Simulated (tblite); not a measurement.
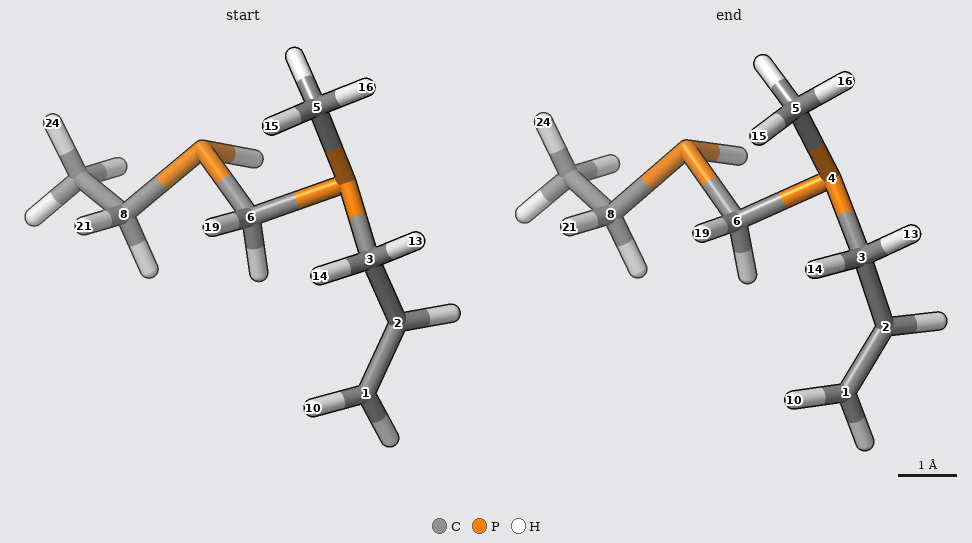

The structure of C₇H₁₆P₂ before (left) and after (right) a relaxation, at one scale.

Style: stick. Shown from a free direction.

Computed with GFN2-xTB geometry optimisation, gas phase (tblite 0.8.0). 

**Describe what moved and what it gained.**

The energy falls by 4.67 kcal/mol in 96 geometry steps. The atom that moves furthest after the best rigid fit is an H atom (0.33 Å). By element the largest moves are H 0.33 Å, C 0.17 Å, P 0.13 Å. Among the contacts that change: C–P 1.844 → 1.876 Å, C–C 1.352 → 1.321 Å, C–P 1.825 → 1.846 Å, C–H 1.082 → 1.094 Å. Bond angles that change, for instance: C–C–P 102.1° → 110.1°, P–C–P 114.1° → 107.6°, P–C–H 110.9° → 106.3°.
